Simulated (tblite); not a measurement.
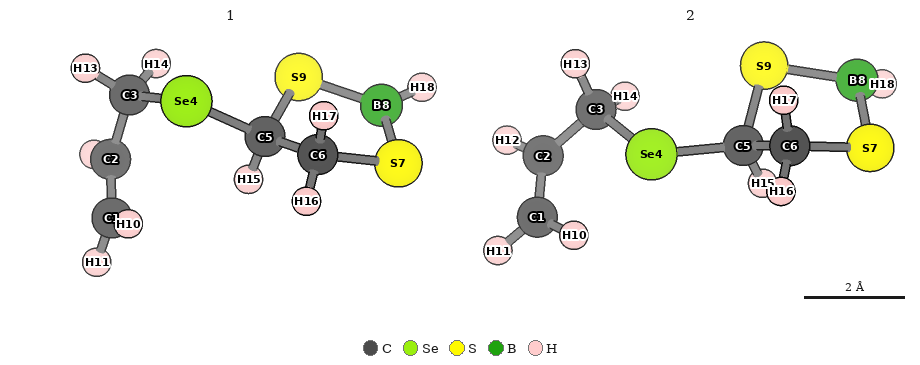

Two geometries of C₅H₉BS₂Se, drawn at one scale. One is the start of a relaxation, the other its converged end. The picture is a ball-and-stick view, seen from a free direction.

Theory: tblite 0.8.0, GFN2-xTB geometry optimisation, gas phase. 

Which of the two is the end point?

Structure 1 is the relaxed one. After 145 geometry steps the energy has fallen by 37.1 kcal/mol. H11 moves most after the best rigid fit: 1.22 Å. Largest moves by element: H 1.22 Å, Se 1.20 Å, C 0.70 Å, B 0.63 Å, S 0.56 Å. Some distances before and after: Se4–H10 2.311 → 2.810 Å, C1–Se4 2.886 → 3.242 Å, B8–S9 1.908 → 1.770 Å, S7–B8 1.898 → 1.774 Å. Bond angles that change, for instance: C3–Se4–C5 111.9° → 96.3°, S7–B8–S9 100.8° → 116.2°, C6–C5–S9 100.4° → 110.0°. Groups turn about C3–Se4 by about 65°, Se4–C5 by about 35°, C5–S9 by about 30°. Cost: 5.8 s on 1 thread of Intel(R) Xeon(R) Processor @ 2.50GHz, on a shared host.
